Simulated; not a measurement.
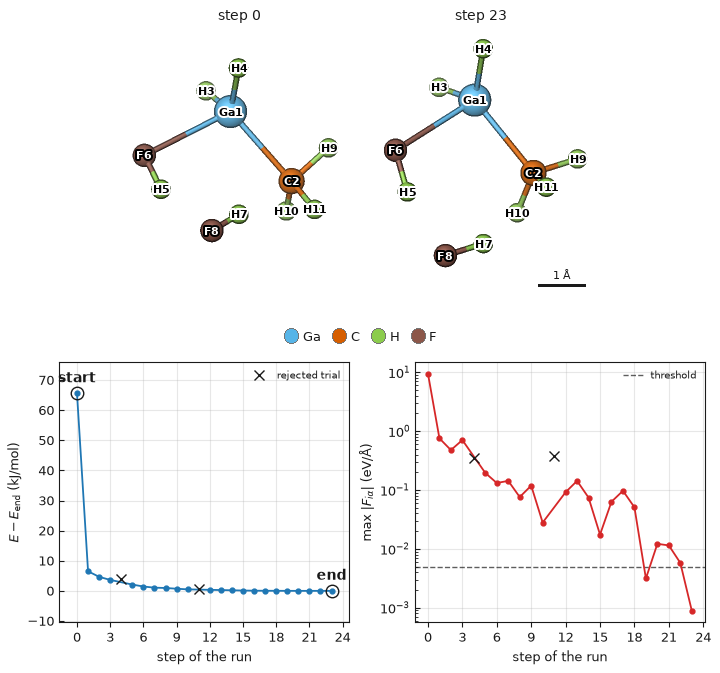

First and last geometry of a relaxation of CH7F2Ga (started from a transition state, displaced along its imaginary mode), with the history of the run. A ball-and-stick model, seen at a tilt.

The calculation used RKS PBE0-D4/def2-TZVP. Settings: force threshold 0.005 eV/Å; at most 200 steps.

### Read the history and describe the run.

It converged. After 21 accepted moves (23 points after the start) the energy has fallen by 65.6 kJ/mol. The largest force component goes from 9.5 to 0.00089 eV/Å. The line search rejected the trial steps at points 4, 11 of the run, counted from 0. The forces were under the threshold at step 19 (counted from 0), but the run went on from there. The largest move after the best rigid fit is that of H7, 0.66 Å. Largest moves by element: H 0.66 Å, F 0.63 Å, Ga 0.27 Å, C 0.20 Å. Some distances before and after: H7–F8 0.834 → 0.940 Å, Ga1–F6 2.168 → 2.247 Å, C2–H11 1.114 → 1.098 Å, Ga1–C2 1.986 → 2.002 Å. Bond angles that change, for instance: Ga1–C2–H9 90.3° → 108.6°, Ga1–C2–H11 130.1° → 113.2°, Ga1–F6–H5 99.8° → 110.2°. Among other motions, groups turn about Ga1–F6 by about 30°.

```tsv
step	E − E(0), kJ/mol	largest force component, eV/Å	note
0	0.00	9.5321	
1	-59.09	0.7560	
2	-60.94	0.4779	
3	-61.96	0.7073	
4	-61.70	0.3494	rejected
5	-63.51	0.1953	
6	-64.15	0.1317	
7	-64.53	0.1432	
8	-64.64	0.0761	
9	-64.88	0.1188	
10	-65.10	0.0280	
11	-64.96	0.3775	rejected
12	-65.25	0.0919	
13	-65.32	0.1431	
14	-65.40	0.0744	
15	-65.49	0.0175	
16	-65.53	0.0633	
17	-65.56	0.0971	
18	-65.58	0.0509	
19	-65.59	0.0031	
20	-65.59	0.0122	
21	-65.60	0.0114	
22	-65.60	0.0058	
23	-65.60	0.0009
```

Time and hardware: the PBE0-D4/def2-TZVP run behind this (11 atoms in its input) took 35 s of wall time on 8 threads of Arm Neoverse V2. The command was `dft run in.yaml --threads 8 --pin off --events-out ev --progress --plain --max-ram 19148MiB`. The host was shared, so the time is rough. The program was a development build.
